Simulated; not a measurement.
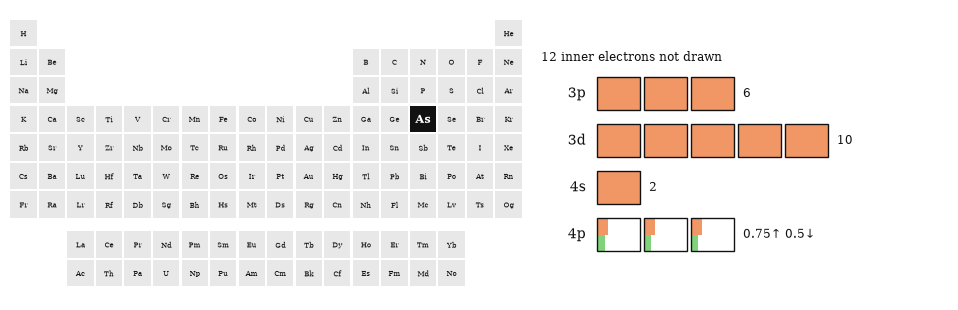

**Figure 1.** Left, the place of arsenic in the periodic table; right, the outer shells as the input fills them: a box for each of the 2l + 1 orbitals, shaded by the share of the shell that is filled, up spin in the upper half and down spin in the lower, with the electron count at the right.

Atomic calculation, with input and output: As (charge +1.75)

- system: As with charge +1.75 in the configuration [Ar] 3d10 4s2 4p1.25 (4p: 0.75 up, 0.5 down).
- method: scalar-relativistic Kohn-Sham, BLYP, spin-polarised, spherical densities, finite nucleus (the in-house radial solver)

**Key numbers**

- outcome: converged
- total energy: −2260.4153 hartree
- kinetic energy: 2304.0570 hartree
- electron–nucleus energy: −5427.3869 hartree
- Hartree energy: 946.459548 hartree
- exchange–correlation energy: −83.544952 hartree
- radius at density 0.001 e/bohr³: 3.67 bohr
- SCF iterations: 18
- hardware: 1 CPU thread, shared host

**Input**
```
Z 33
configuration [Ar] 3d10 4s2 4p0.75 4p0.5
relativity scalar-relativistic
functional b88,lyp
spin polarised
nucleus finite rms 4.0968 fm
c 137.035999084
```

Energies in input and log are in hartree, lengths in bohr (the nuclear radius in fm).

**Output**
```
1s      1   1.0000        -431.46875773
2s      1   1.0000         -55.32080226
2p      1   3.0000         -48.60288253
3s      1   1.0000          -7.65368300
3p      1   3.0000          -5.57662831
3d      1   5.0000          -2.16041746
4s      1   1.0000          -1.13619383
4p      1   0.7500          -0.74665568
1s      2   1.0000        -431.46826405
2s      2   1.0000         -55.32057791
2p      2   3.0000         -48.60245048
3s      2   1.0000          -7.65305097
3p      2   3.0000          -5.57590265
3d      2   5.0000          -2.15929294
4s      2   1.0000          -1.12749492
4p      2   0.5000          -0.73792587
Etot -2260.415316663764
Ekin 2304.057027113562
Encl -5427.386939585349
Eh 946.4595479995539
Exc -83.54495219153128
err 6.105934788056848e-09
it 18
```

**Orbitals**

| orbital | occupation | energy (eV) | ⟨r⟩ (bohr) | outer maximum (bohr) |
| --- | --- | --- | --- | --- |
| 1s up | 1 | −11740.9 | 0.04550 | 0.0297 |
| 1s down | 1 | −11740.8 | 0.04550 | 0.0297 |
| 2s up | 1 | −1505.4 | 0.2028 | 0.170 |
| 2s down | 1 | −1505.3 | 0.2028 | 0.170 |
| 2p up | 3 | −1322.6 | 0.1772 | 0.136 |
| 2p down | 3 | −1322.5 | 0.1772 | 0.136 |
| 3s up | 1 | −208.267 | 0.5984 | 0.521 |
| 3s down | 1 | −208.250 | 0.5984 | 0.521 |
| 3p up | 3 | −151.748 | 0.6171 | 0.521 |
| 3p down | 3 | −151.728 | 0.6171 | 0.521 |
| 3d up | 5 | −58.788 | 0.6765 | 0.476 |
| 3d down | 5 | −58.757 | 0.6760 | 0.476 |
| 4s up | 1 | −30.917 | 1.823 | 1.57 |
| 4s down | 1 | −30.681 | 1.822 | 1.57 |
| 4p up | 0.75 | −20.318 | 2.186 | 1.84 |
| 4p down | 0.5 | −20.080 | 2.191 | 1.84 |

**Slater integrals of the outer shells (hartree)**

| integral | value |
| --- | --- |
| F0(4p,4p) | 0.4129 |
| F2(4p,4p) | 0.2170 |
| F0(4p,4s) | 0.4475 |
| G1(4p,4s) | 0.2955 |
| F0(4p,3d) | 0.5362 |
| F2(4p,3d) | 0.1102 |
| G1(4p,3d) | 0.0399 |
| G3(4p,3d) | 0.0354 |

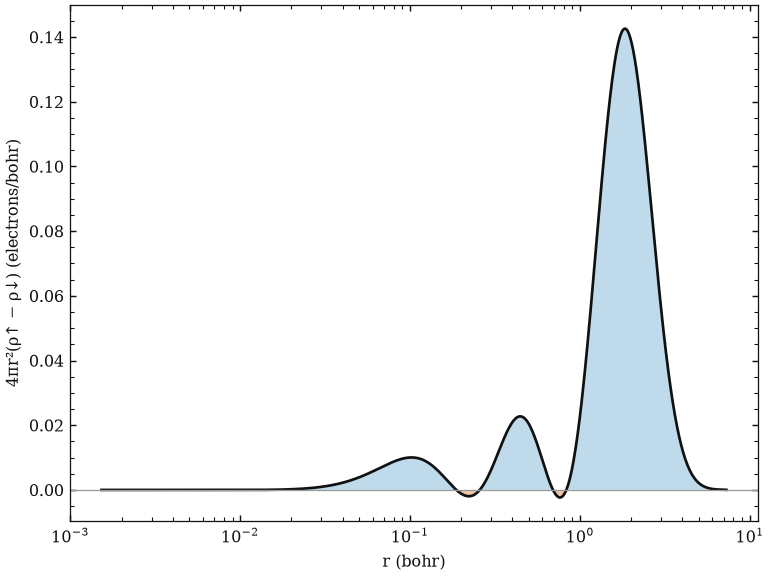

**Figure 2.** The radial spin density. The curve integrates to 0.25 unpaired electrons, held by 4p (+0.25). Its largest value, 0.143 electrons/bohr, lies near r = 1.8 bohr. Regions of the opposite sign are negligible.

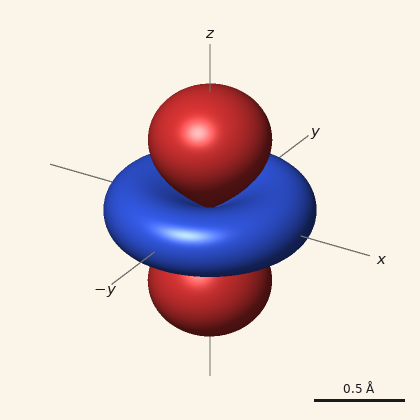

**Figure 3.** One occupied orbital of up spin is shown. The surface of constant |ψ| that holds about 90 % of the electron is drawn, red where ψ is positive and blue where it is negative. The radial function comes from the spherical calculation and is multiplied by a real spherical harmonic; the overall sign is chosen so that the largest lobe of P(r) is positive; at the scalar-relativistic level it is the large component. It is 3d(z²) of up spin. It has two nodal cones about z and no radial node. The maximum of P² lies at 0.476 bohr, ⟨r⟩ = 0.677 bohr, 90 % of the charge lies within 1.13 bohr, and the eigenvalue is −58.8 eV, with 5 electrons in the shell for this spin.

Run time: the run behind this needed 0.26 s of wall time on one thread (processor not recorded).
